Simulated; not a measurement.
# Ru: a trial structure relaxed

Aim: relax Ru from this start, simple hexagonal type (P6/mmm, No. 191), and see where it ends.

Method: DFT r2SCAN, scalar-relativistic, plane waves, PAW.

### Step 1. The structure to begin with

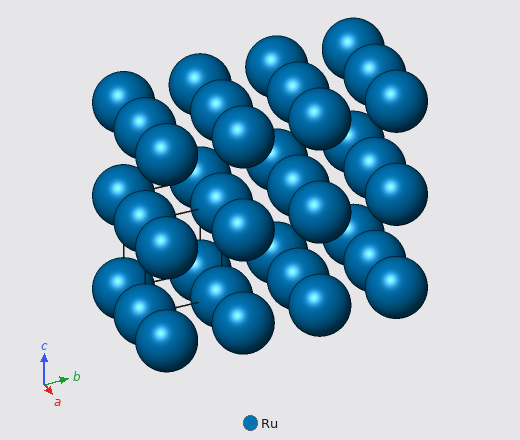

Start, viewed slightly off an axis; ruthenium blue. 2×3×2 cells are drawn. Atoms on the faces are drawn again on the opposite ones.

Structure file:

```
Ru
1.0
     2.57233    0.00000    0.00000
    -1.28617    2.22770    0.00000
     0.00000    0.00000    2.40352
Ru
1
Direct
  0.00000 0.00000 0.00000
```

### Step 2. A first look at the start

File input.yaml:

```yaml
crystal:
  lattice:
    - [2.5723315739, 0.0, 0.0]
    - [-1.2861657869, 2.2277044899, 0.0]
    - [0.0, 0.0, 2.4035223143]
  atoms:
    - { symbol: Ru, position: [0.0, 0.0, 0.0] }
basis:
  ecutwfc: 500
kpoints:
  mp_grid: { grid: [9, 9, 8] }
hamiltonian:
  xc: r2scan
scf:
  occupations: { method: gaussian, width: 0.1 }
  lower_state_search: "off"
output:
  forces: true
  stress: true
  eigenvalues: true
```

Log (excerpt; [...] marks lines left out):

```text
Warning: RAYON_NUM_THREADS=1 ignored (pool sized by the plan → 1); use --threads N
[...]
Pseudopotentials: kind: paw
Pseudopotential: Ru, paw, valence charge 16, recommended cutoff 500 eV (meta_gga), Ru.paw
Functional definition: r2SCAN
[...]
Crystal: 1 atoms, lattice volume = 13.773 Å³
Basis set: ecut = 500 eV, 357 PW (Γ), exchange–correlation on 80×80×72 points (64 copies of the dense FFT grid, shifted against one another)
Bands: 12, of which v1, the nominal top of the filled ones, is band 8 counted from 1 (7 counted from 0)
Symmetry: 24 space group operations
Space group: P6/mmm (ITA 191), of the structure as read, at distance tolerance 2.4e-5 Å
k-points: 60 of 648
[...]
SCF iter   1: F=-5889.797383 eV  HF=-5889.790510 eV  |F-HF|=6.87e-3  |Δ(HF+E_count)|=         —  Δρ=1.46e-2  dr2=1.01e-2  dr2_τ=5.23e-3  ethr=1.77e-3  ⟨swp⟩=5.2  Hψ=4422  notcnv=0
[...]
SCF iter   6: F=-5889.800522 eV  HF=-5889.800522 eV  |F-HF|=4.76e-9  |Δ(HF+E_count)|=   1.55e-6  Δρ=6.33e-6  dr2=4.03e-9  dr2_τ=9.55e-10  ethr=6.25e-10  ⟨swp⟩=7.1  Hψ=3717  notcnv=0
[...]
SCF converged after 6 iterations
Free energy (F): -5889.800522 eV
[...]
E sigma→0 (E₀):  -5889.798097 eV
Entropy (-TS):   -0.004850 eV (-4.850 meV/atom)
Fermi energy:    23.112723 eV
[...]
--- Forces (eV/Å), atoms counted from 1 ---
  atom   1  Ru     0.00000000    -0.00000000     0.00000000
[...]
--- Stress (GPa, compression-positive) ---
       21.012251       0.000000       0.000000
       -0.000000      21.012251      -0.000000
        0.000000      -0.000000      16.909673
  P = ⅓ Tr σ = 19.6447 GPa (196.447 kbar)
--- Band table (eV; the first three rows and the last of 60) ---
  k-point 0: bands = ["-52.1215", "-20.5820", "-20.5820", "-20.5153", "15.0179", "16.7547", "20.4014", "20.4014", "25.3137", "25.3137", "38.7109", "41.5441"]
[...]
```

Wall time 1.6 s (1 thread of an x86-64 CPU, shared host); peak memory 0.35 GiB.

The probe gives pressure 19.6 GPa, largest force 0.00 eV/Å, gap on this mesh none (metal). Stress or forces are large, so a loose relaxation on a coarse mesh comes first.

### Step 3. Rough relaxation on the coarse mesh

input.yaml, as its differences from that of step 2:

```diff
@@ -20 +20,6 @@
   eigenvalues: true
+relax:
+  adjacent_minimum: "off"
+  f_tol: 0.04
+  max_steps: 70
+  cell: { stress_tol: 0.4 }
```

Log:

```text
Warning: RAYON_NUM_THREADS=1 ignored (pool sized by the plan → 1); use --threads N
Engine: dft, x86_64-unknown-linux-gnu
[... 3 set-up lines as earlier in the session ...]
  parameter k0 = 0.174
  parameter k1 = 0.065
  parameter a1 = 4.9479
  exchange = r2scan_x(k0 = k0, k1 = k1, a1 = a1)
  correlation = r2scan_c
Crystal: 1 atoms, lattice volume = 13.773 Å³
Basis set: ecut = 500 eV, 357 PW (Γ), exchange–correlation on 80×80×72 points (64 copies of the dense FFT grid, shifted against one another)
Bands: 12, of which v1, the nominal top of the filled ones, is band 8 counted from 1 (7 counted from 0)
[... 2 set-up lines as earlier in the session ...]
k-points: 60 of 648
Non-local potential: Ru, projectors of the file, l = 0: 3, l = 1: 2, l = 2: 2, l = 3: 1
PAW form: soft (Blöchl's): semilocal exchange-correlation on the pseudo side does not see the compensation charge
PAW frozen core: Ru, regenerated for the run's functional (the file was generated under x = pbe(κ = 0.804, μ = 0.2195149727645171), c = pbe(β = 0.06672455060314922))
PAW one-centre angular grid: Ru, 590 points (default); XC on 160 Gauss nodes
Initial density: superposition of atomic densities (neutral atoms: chi_scale 0, normalization atom), corrected by the library's trained network
Initial wavefunctions: pseudopotential atomic-orbital guess
Functional: x = r2scan, c = r2scan; τ floored in thin density (d = 2e-4 eV/Å³)
SCF iter   1: F=-5889.797383 eV  HF=-5889.790510 eV  |F-HF|=6.87e-3  |Δ(HF+E_count)|=         —  Δρ=1.46e-2  dr2=1.01e-2  dr2_τ=5.23e-3  ethr=1.77e-3  ⟨swp⟩=5.2  Hψ=4422  notcnv=0
preconditioner: auto → none  [insulator: Δε(μ)=0.120 eV  Ē_g=11.983 eV  σ=0.100 eV  W_gap=0.60  n_scr=2 (ndim 8)  ℏωp=28.3 eV  f_vac=0.000  D(μ)=0.88/eV (n_scr^D=8)  ε∞_Penn≈6.6]
SCF iter   2: F=-5889.800232 eV  HF=-5889.800152 eV  |F-HF|=7.98e-5  |Δ(HF+E_count)|=   9.64e-3  Δρ=5.47e-3  dr2=1.63e-3  dr2_τ=2.12e-4  ethr=6.33e-5  ⟨swp⟩=2.3  Hψ=2139  notcnv=0  defer=7
SCF iter   3: F=-5889.800485 eV  HF=-5889.800349 eV  |F-HF|=1.37e-4  |Δ(HF+E_count)|=   1.97e-4  Δρ=2.48e-3  dr2=2.13e-4  dr2_τ=3.83e-5  ethr=1.02e-5  ⟨swp⟩=2.5  Hψ=1417  notcnv=0  defer=7
SCF iter   4: F=-5889.800519 eV  HF=-5889.800511 eV  |F-HF|=8.37e-6  |Δ(HF+E_count)|=   1.62e-4  Δρ=1.97e-4  dr2=1.39e-6  dr2_τ=7.60e-7  ethr=1.33e-6  ⟨swp⟩=2.0  Hψ=1348  notcnv=0  defer=7
SCF iter   5: F=-5889.800522 eV  HF=-5889.800521 eV  |F-HF|=1.23e-6  |Δ(HF+E_count)|=   1.02e-5  Δρ=7.71e-5  dr2=2.77e-7  dr2_τ=1.49e-8  ethr=8.69e-9  ⟨swp⟩=2.0  Hψ=1198  notcnv=0  defer=7
SCF iter   6: F=-5889.800522 eV  HF=-5889.800522 eV  |F-HF|=4.76e-9  |Δ(HF+E_count)|=   1.55e-6  Δρ=6.33e-6  dr2=4.03e-9  dr2_τ=9.55e-10  ethr=6.25e-10  ⟨swp⟩=7.1  Hψ=3717  notcnv=0
SCF 1 converged in 6 iterations: F = -5889.800522 eV  dr2 = 4.03e-9
relax step   1: F+E_penalty+E_count = -5889.80052231 eV  Δ(F+E_penalty+E_count) = +0.000e0 eV  max|allowed force component| = 0.000e0 eV/Å  Δτ_max = 0.0000 Å  P = +19.645 GPa  Ω = 13.773 Å³  (6 SCF iters, dr2 threshold 1.00e-7 eV, accepted)
Crystal: 1 atoms, lattice volume = 15.219 Å³
Basis set: ecut = 500 eV, 393 PW (Γ), exchange–correlation on 80×80×72 points (64 copies of the dense FFT grid, shifted against one another)
Initial density: handed on by an earlier stage of this run
Initial wavefunctions: those handed on with the density
iter 1 solved again at ethr=1.75e-4 eV; its pass at ethr=3.10e-3 eV (dr2=2.79e-2 eV) is discarded
SCF iter   1: F=-5889.804338 eV  HF=-5889.532793 eV  |F-HF|=2.72e-1  |Δ(HF+E_count)|=         —  Δρ=1.34e-2  dr2=2.84e-2  dr2_τ=2.53e-1  ethr=1.75e-4  ⟨swp⟩=1.8  Hψ=5702  notcnv=0
preconditioner: auto → none  [metal: Δε(μ)=0.113 eV  Ē_g=10.898 eV  σ=0.100 eV  W_gap=0.49  n_scr=8 (ndim 8)  ℏωp=26.9 eV  f_vac=0.000  D(μ)=1.61/eV (n_scr^D=20)]
SCF iter   2: F=-5889.826431 eV  HF=-5889.844931 eV  |F-HF|=1.85e-2  |Δ(HF+E_count)|=   3.12e-1  Δρ=1.31e-2  dr2=2.40e-2  dr2_τ=3.62e-3  ethr=1.75e-4  ⟨swp⟩=2.0  Hψ=1643  notcnv=0
SCF iter   3: F=-5889.835812 eV  HF=-5889.838188 eV  |F-HF|=2.38e-3  |Δ(HF+E_count)|=   6.74e-3  Δρ=5.25e-3  dr2=3.53e-3  dr2_τ=3.33e-4  ethr=1.50e-4  ⟨swp⟩=1.8  Hψ=1417  notcnv=0
SCF iter   4: F=-5889.837086 eV  HF=-5889.837558 eV  |F-HF|=4.72e-4  |Δ(HF+E_count)|=   6.30e-4  Δρ=2.07e-3  dr2=6.76e-4  dr2_τ=3.98e-5  ethr=2.21e-5  ⟨swp⟩=2.1  Hψ=1370  notcnv=0
SCF iter   5: F=-5889.837285 eV  HF=-5889.837436 eV  |F-HF|=1.51e-4  |Δ(HF+E_count)|=   1.22e-4  Δρ=1.18e-3  dr2=2.20e-4  dr2_τ=7.97e-6  ethr=4.22e-6  ⟨swp⟩=1.1  Hψ=989  notcnv=0
SCF iter   6: F=-5889.837345 eV  HF=-5889.837394 eV  |F-HF|=4.85e-5  |Δ(HF+E_count)|=   4.25e-5  Δρ=6.66e-4  dr2=6.86e-5  dr2_τ=3.30e-6  ethr=1.37e-6  ⟨swp⟩=1.0  Hψ=957  notcnv=0
SCF iter   7: F=-5889.837364 eV  HF=-5889.837378 eV  |F-HF|=1.35e-5  |Δ(HF+E_count)|=   1.59e-5  Δρ=3.53e-4  dr2=1.93e-5  dr2_τ=1.04e-6  ethr=4.29e-7  ⟨swp⟩=1.1  Hψ=725  notcnv=0
SCF iter   8: F=-5889.837372 eV  HF=-5889.837373 eV  |F-HF|=1.11e-6  |Δ(HF+E_count)|=   5.16e-6  Δρ=1.01e-4  dr2=1.56e-6  dr2_τ=8.45e-8  ethr=1.21e-7  ⟨swp⟩=2.5  Hψ=1022  notcnv=0
SCF iter   9: F=-5889.837372 eV  HF=-5889.837372 eV  |F-HF|=9.27e-8  |Δ(HF+E_count)|=   4.20e-7  Δρ=2.94e-5  dr2=1.32e-7  dr2_τ=7.62e-9  ethr=9.78e-9  ⟨swp⟩=2.6  Hψ=1070  notcnv=0
SCF iter  10: F=-5889.837372 eV  HF=-5889.837372 eV  |F-HF|=5.46e-12  |Δ(HF+E_count)|=   3.79e-8  Δρ=4.70e-7  dr2=1.15e-11  dr2_τ=6.82e-12  ethr=6.25e-10  ⟨swp⟩=4.2  Hψ=2371  notcnv=0
SCF 2 converged in 10 iterations: F = -5889.837372 eV  dr2 = 1.15e-11
relax step   2: F+E_penalty+E_count = -5889.83737239 eV  Δ(F+E_penalty+E_count) = -3.685e-2 eV  max|allowed force component| = 0.000e0 eV/Å  Δτ_max = 0.0000 Å  P = -8.927 GPa  Ω = 15.219 Å³  energy of the carried Pulay correction = -1.087e-3 eV  (10 SCF iters, dr2 threshold 1.00e-7 eV, accepted)
Crystal: 1 atoms, lattice volume = 14.747 Å³
iter 1 solved again at ethr=1.01e-5 eV; its pass at ethr=3.10e-3 eV (dr2=1.62e-3 eV) is discarded
SCF iter   1: F=-5889.851387 eV  HF=-5889.824205 eV  |F-HF|=2.72e-2  |Δ(HF+E_count)|=         —  Δρ=3.04e-3  dr2=1.41e-3  dr2_τ=2.36e-2  ethr=1.01e-5  ⟨swp⟩=1.8  Hψ=5560  notcnv=0
preconditioner: auto → none  [metal: Δε(μ)=0.030 eV  Ē_g=11.322 eV  σ=0.100 eV  W_gap=0.16  n_scr=8 (ndim 8)  ℏωp=27.3 eV  f_vac=0.000  D(μ)=1.61/eV (n_scr^D=20)]
SCF iter   2: F=-5889.852645 eV  HF=-5889.853238 eV  |F-HF|=5.92e-4  |Δ(HF+E_count)|=   2.90e-2  Δρ=2.48e-3  dr2=8.03e-4  dr2_τ=1.31e-4  ethr=8.83e-6  ⟨swp⟩=2.0  Hψ=1439  notcnv=0
SCF iter   3: F=-5889.852971 eV  HF=-5889.853011 eV  |F-HF|=3.98e-5  |Δ(HF+E_count)|=   2.27e-4  Δρ=9.23e-4  dr2=9.00e-5  dr2_τ=1.03e-5  ethr=5.02e-6  ⟨swp⟩=2.2  Hψ=1261  notcnv=0
SCF iter   4: F=-5889.852998 eV  HF=-5889.853015 eV  |F-HF|=1.70e-5  |Δ(HF+E_count)|=   3.39e-6  Δρ=4.07e-4  dr2=2.56e-5  dr2_τ=1.39e-6  ethr=5.63e-7  ⟨swp⟩=2.0  Hψ=1144  notcnv=0
SCF iter   5: F=-5889.853005 eV  HF=-5889.853010 eV  |F-HF|=4.54e-6  |Δ(HF+E_count)|=   4.75e-6  Δρ=2.12e-4  dr2=6.94e-6  dr2_τ=2.28e-7  ethr=1.60e-7  ⟨swp⟩=1.5  Hψ=866  notcnv=0
SCF iter   6: F=-5889.853007 eV  HF=-5889.853009 eV  |F-HF|=1.19e-6  |Δ(HF+E_count)|=   1.36e-6  Δρ=1.08e-4  dr2=1.78e-6  dr2_τ=7.78e-8  ethr=4.34e-8  ⟨swp⟩=1.4  Hψ=816  notcnv=0
SCF iter   7: F=-5889.853008 eV  HF=-5889.853008 eV  |F-HF|=2.74e-7  |Δ(HF+E_count)|=   3.78e-7  Δρ=5.20e-5  dr2=4.13e-7  dr2_τ=2.09e-8  ethr=1.11e-8  ⟨swp⟩=1.6  Hψ=865  notcnv=0
SCF iter   8: F=-5889.853008 eV  HF=-5889.853008 eV  |F-HF|=2.69e-8  |Δ(HF+E_count)|=   1.03e-7  Δρ=1.63e-5  dr2=3.97e-8  dr2_τ=2.04e-9  ethr=6.25e-10  ⟨swp⟩=3.0  Hψ=2657  notcnv=0
SCF 3 converged in 8 iterations: F = -5889.853008 eV  dr2 = 3.97e-8
relax step   3: F+E_penalty+E_count = -5889.85300804 eV  Δ(F+E_penalty+E_count) = -1.564e-2 eV  max|allowed force component| = 0.000e0 eV/Å  Δτ_max = 0.0000 Å  P = -1.296 GPa  Ω = 14.747 Å³  energy of the carried Pulay correction = -7.397e-4 eV  (8 SCF iters, dr2 threshold 1.00e-7 eV, accepted)
[... from here on, the SCF cycles and remarks between the steps are left out ...]
relax step   4: F+E_penalty+E_count = -5889.85350986 eV  Δ(F+E_penalty+E_count) = -5.018e-4 eV  max|allowed force component| = 0.000e0 eV/Å  Δτ_max = 0.0000 Å  P = +0.059 GPa  Ω = 14.673 Å³  energy of the carried Pulay correction = -6.814e-4 eV  (6 SCF iters, dr2 threshold 1.00e-7 eV, accepted)
relax step   5: F+E_penalty+E_count = -5889.85427909 eV  Δ(F+E_penalty+E_count) = -7.692e-4 eV  max|allowed force component| = 0.000e0 eV/Å  Δτ_max = 0.0000 Å  P = -0.018 GPa  Ω = 14.690 Å³  energy of the carried Pulay correction = -6.763e-4 eV  (5 SCF iters, dr2 threshold 1.00e-7 eV, accepted)
relax step   6: F+E_penalty+E_count = -5889.85528532 eV  Δ(F+E_penalty+E_count) = -1.006e-3 eV  max|allowed force component| = 0.000e0 eV/Å  Δτ_max = 0.0000 Å  P = +0.252 GPa  Ω = 14.702 Å³  energy of the carried Pulay correction = -6.640e-4 eV  (5 SCF iters, dr2 threshold 1.00e-7 eV, accepted)
relax step   7: F+E_penalty+E_count = -5889.86056796 eV  Δ(F+E_penalty+E_count) = -5.283e-3 eV  max|allowed force component| = 0.000e0 eV/Å  Δτ_max = 0.0000 Å  P = +1.341 GPa  Ω = 14.746 Å³  energy of the carried Pulay correction = -6.331e-4 eV  (6 SCF iters, dr2 threshold 1.00e-7 eV, accepted)
relax step   8: F+E_penalty+E_count = -5889.85998322 eV  Δ(F+E_penalty+E_count) = +5.847e-4 eV  max|allowed force component| = 0.000e0 eV/Å  Δτ_max = 0.0000 Å  P = -0.063 GPa  Ω = 14.766 Å³  energy of the carried Pulay correction = -6.777e-4 eV  (6 SCF iters, dr2 threshold 1.00e-7 eV, rejected (line search))
relax step   9: F+E_penalty+E_count = -5889.86140801 eV  Δ(F+E_penalty+E_count) = -8.401e-4 eV  max|allowed force component| = 0.000e0 eV/Å  Δτ_max = 0.0000 Å  P = +0.242 GPa  Ω = 14.786 Å³  energy of the carried Pulay correction = -6.723e-4 eV  (7 SCF iters, accepted)
relax step  10: F+E_penalty+E_count = -5889.86141071 eV  Δ(F+E_penalty+E_count) = -2.698e-6 eV  max|allowed force component| = 0.000e0 eV/Å  Δτ_max = 0.0000 Å  P = +0.004 GPa  Ω = 14.798 Å³  energy of the carried Pulay correction = -6.817e-4 eV  (4 SCF iters, dr2 threshold 1.00e-7 eV, accepted)
Initial wavefunctions: pseudopotential atomic-orbital guess (no wavefunctions were taken with the density)
iter 1 solved again at ethr=5.73e-8 eV; its pass at ethr=3.10e-3 eV (dr2=9.17e-6 eV) is discarded
SCF iter   1: F=-5889.862298 eV  HF=-5889.862031 eV  |F-HF|=2.67e-4  |Δ(HF+E_count)|=         —  Δρ=7.31e-4  dr2=3.71e-6  dr2_τ=2.22e-5  ethr=5.73e-8  ⟨swp⟩=3.0  Hψ=6773  notcnv=0
preconditioner: auto → none  [metal: Δε(μ)=0.086 eV  Ē_g=11.268 eV  σ=0.100 eV  W_gap=0.39  n_scr=8 (ndim 8)  ℏωp=27.3 eV  f_vac=0.000  D(μ)=1.29/eV (n_scr^D=20)]
SCF iter   2: F=-5889.862299 eV  HF=-5889.862219 eV  |F-HF|=8.02e-5  |Δ(HF+E_count)|=   1.88e-4  Δρ=3.60e-4  dr2=8.19e-7  dr2_τ=8.97e-6  ethr=2.32e-8  ⟨swp⟩=2.1  Hψ=1218  notcnv=0
SCF iter   3: F=-5889.862300 eV  HF=-5889.862299 eV  |F-HF|=1.29e-6  |Δ(HF+E_count)|=   8.00e-5  Δρ=5.63e-5  dr2=1.45e-7  dr2_τ=1.70e-7  ethr=5.12e-9  ⟨swp⟩=2.4  Hψ=1083  notcnv=0
SCF iter   4: F=-5889.862300 eV  HF=-5889.862300 eV  |F-HF|=1.24e-7  |Δ(HF+E_count)|=   1.25e-6  Δρ=1.59e-5  dr2=4.77e-9  dr2_τ=1.24e-8  ethr=9.07e-10  ⟨swp⟩=2.5  Hψ=1117  notcnv=0
SCF iter   5: F=-5889.862300 eV  HF=-5889.862300 eV  |F-HF|=5.40e-10  |Δ(HF+E_count)|=   1.27e-7  Δρ=1.97e-6  dr2=2.08e-10  dr2_τ=5.96e-11  ethr=4.00e-12  ⟨swp⟩=5.2  Hψ=2809  notcnv=0
SCF 11 converged in 5 iterations: F = -5889.862300 eV  dr2 = 2.08e-10
relax step  11: F+E_penalty+E_count = -5889.86229993 eV  Δ(F+E_penalty+E_count) = -8.892e-4 eV  max|allowed force component| = 0.000e0 eV/Å  Δτ_max = 0.0000 Å  P = +0.034 GPa  Ω = 14.798 Å³  stress off target by 4.98e-2 GPa  SCF on the basis re-selected at this cell (its energy is not comparable with the rows above)  (5 SCF iters)
basis re-selected at this cell: Δ(F+E_penalty+E_count) = -8.892e-4 eV, ΔP = +0.030 GPa vs the last step (what re-selecting the basis moved, of the pressure what is left beyond the Pulay correction that the steps carried, after the strain that the cell walked since its last selection, with what the two solves' SCF thresholds leave and, on support functions, any second-order correction that the steps lacked; it is no measure of the basis error at this ecutwfc). This SCF's stress stands 4.98e-2 GPa from its target on what of the cell is left free (relax.cell.stress_tol is 4.00e-1 GPa) and its largest allowed force component is 0.00e0 eV/Å (relax.f_tol is 4.00e-2 eV/Å): within both
SCF converged after 5 iterations
Free energy (F): -5889.862300 eV
Harris-Foulkes:  -5889.862300 eV  (|F-HF|=5.40e-10)
Internal energy: -5889.855855 eV  (E = F + TS)
E sigma→0 (E₀):  -5889.859078 eV
Entropy (-TS):   -0.006445 eV (-6.445 meV/atom)
Fermi energy:    21.278204 eV
--- Per-component energies (eV) ---
  E_band       = -101.580415
  E_kinetic    = 515.620623
  E_local      = -1398.841643  (includes V_loc(G=0)·N_el)
  E_nonlocal   = 345.016391
  E_hartree    = 456.927482
  E_xc         = -183.675675
  E_vxc        = -266.034535  (∫ρ·V_xc dr)
  E_paw        = -3479.875423  (= ΣΔE_a)
  E_vpaw       = -229.954548  (= ΣTr[D̂ρ^β])
  E_aug_tail   = 0.000096  (compensation charges beyond the density's cutoff)
  E_vtau       = 18.758439  (kinetic-family band-sum trace: ∫τ·v_τ [+ j·A + Jᵃ·Aᵃ] dr)
  E_ewald      = -2144.716751
  E_core_change = -0.310956  (= ΣΔE_core)
  E_smearing   = -0.006445  (= −TS)
  E_closure    = -0.000000  (closes the sum)
  Σ components = -5889.862300   (vs F -5889.862300, Δ=0.00e0)
--- Forces (eV/Å), atoms counted from 1 ---
  atom   1  Ru     0.00000000    -0.00000000     0.00000000
  max |Σ_I F_I| component: 8.22e-33 eV/Å
--- Stress (GPa, compression-positive) ---
        0.049794       0.000000       0.000000
        0.000000       0.049794       0.000000
        0.000000       0.000000       0.002059
  P = ⅓ Tr σ = 0.0339 GPa (0.339 kbar)
--- Band table (eV; the first three rows and the last of 60) ---
  k-point 0: bands = ["-54.0165", "-22.6718", "-22.6718", "-22.3028", "13.4729", "14.9988", "18.6335", "18.6335", "23.3243", "23.3243", "36.1928", "41.2826"]
  k-point 1: bands = ["-53.9738", "-22.6430", "-22.6430", "-22.6104", "13.9709", "15.8018", "18.7647", "18.7647", "22.6043", "22.6043", "36.5850", "38.2347"]
  k-point 2: bands = ["-53.8696", "-23.3224", "-22.5730", "-22.5730", "15.0301", "18.1296", "19.0959", "19.0959", "21.1264", "21.1264", "34.1311", "37.7196"]
  k-point 59: bands = ["-53.5896", "-24.1009", "-23.0137", "-23.0137", "15.9307", "15.9307", "19.8017", "19.8017", "24.5974", "32.9381", "35.4101", "35.4101"]
--- Relaxed structure (10 steps of the walk, 9 accepted, 1 SCFs on fresh bases) ---
  F+E_penalty+E_count = -5889.86229993 eV   max|allowed force component| = 0.000e0 eV/Å   (the final SCF, on the basis selected at the relaxed cell)
  cell:  # Å, volume = 14.7975 Å³
    - [2.6980741828166335, -3.0278641690268904e-11, 1.2113416380576486e-18]
    - [-1.3490370913820946, 2.3366007836292835, -6.056708190170869e-19]
    - [1.1318473430443092e-18, -3.7584580506570296e-32, 2.347200211334415]
  atoms:
    - { symbol: Ru, position: [0.0, 0.0, 0.0] }
```

Run time: 17 s. Hardware: 1 thread of an x86-64 CPU, shared host; peak memory 0.37 GiB.

The steps of the relaxation:

```
step  E - E(step 1) (eV/cell)  largest force component (eV/Å)  pressure (GPa)  volume (Å³)
   1                   0.0000                          0.0000           19.64        13.77
   2                  -0.0369                          0.0000           -8.93        15.22
   3                  -0.0525                          0.0000           -1.30        14.75
   4                  -0.0530                          0.0000            0.06        14.67
   5                  -0.0538                          0.0000           -0.02        14.69
   6                  -0.0548                          0.0000            0.25        14.70
   7                  -0.0600                          0.0000            1.34        14.75
   8                  -0.0595                          0.0000           -0.06        14.77
   9                  -0.0609                          0.0000            0.24        14.79
  10                  -0.0609                          0.0000            0.00        14.80
  11                  -0.0618                          0.0000            0.03        14.80
```

Step 1 is the start. Step 11 repeats the geometry before it on a plane-wave basis chosen anew for that cell, so its energy need not be comparable with the rows above. The walk judges its steps with a correction for the finite basis (Pulay term) that this column leaves out, so accepted steps can climb here and lower ones be refused.

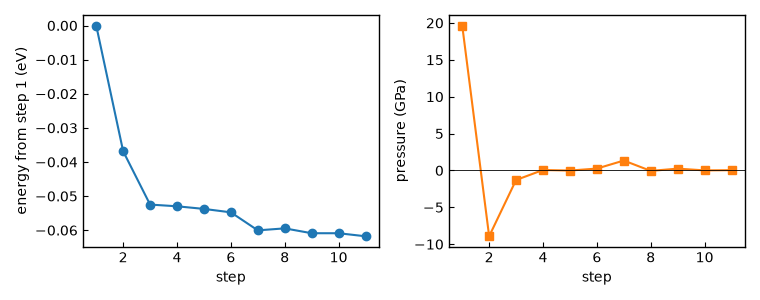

Energy and pressure along the relaxation.

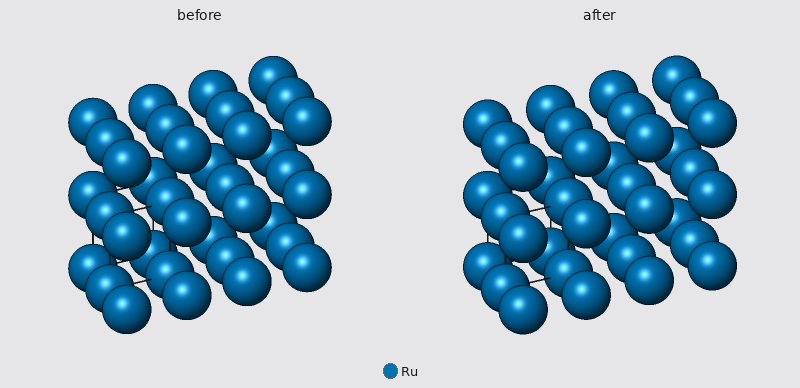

Before and after, at one scale.

|  | before | after | change |
| --- | --- | --- | --- |
| a (Å) | 2.572 | 2.698 | +4.9 % |
| b (Å) | 2.572 | 2.698 | +4.9 % |
| c (Å) | 2.404 | 2.347 | -2.3 % |
| volume (Å³/atom) | 13.77 | 14.80 | +7.4 % |
| shortest distance (Å) | 2.404 | 2.347 | -2.3 % |
| space group (0.01 Å) | P6/mmm | P6/mmm | same |

The run keeps the 24 symmetry operations of the start, so it could not have lowered the symmetry.

(Part 1 of 2 ends here.)
